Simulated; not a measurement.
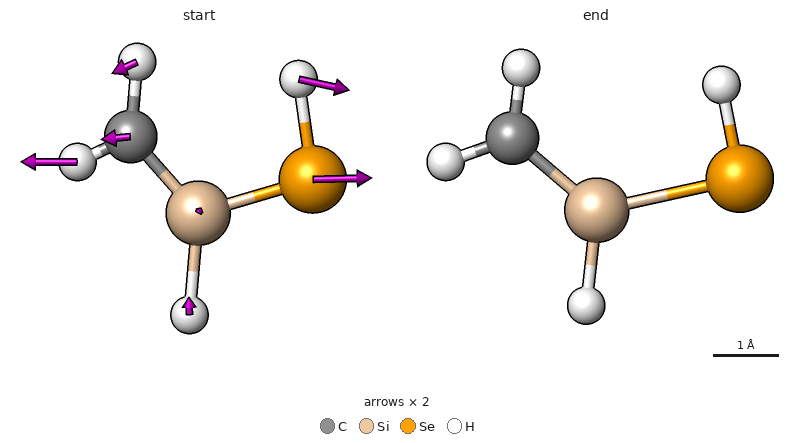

The structure of CH4SeSi before (left) and after (right) a relaxation, at one scale. The purple arrows give the displacements, 2 times their true length.

The picture is a ball-and-stick view, seen face on.

These are results of an electronic-structure code, RKS PBE-D4/def2-SVP, not measurements. (force threshold 0.03 eV/Å; at most 250 steps)

Q: Describe what moved and what it gained.

A: The Se atom moves most after the best rigid fit: 0.47 Å. By element the largest moves are Se 0.47 Å, H 0.45 Å, C 0.24 Å, Si 0.05 Å. Some distances before and after: Se–Si 1.856 → 2.273 Å, C–H 0.917 → 1.102 Å, C–Si 1.581 → 1.719 Å, H–Si 1.591 → 1.494 Å. Among the angles between lasting bonds that change: Si–C–H 105.6° → 119.6°, C–Si–Se 114.7° → 126.8°, Si–C–H 133.7° → 123.4°. The energy falls by 95.7 kcal/mol in 7 geometry steps. Largest force component: 11 eV/Å at the start, 0.0085 eV/Å at the end. The run took 11 s on 2 threads of Arm Neoverse V2, with other jobs on the host.
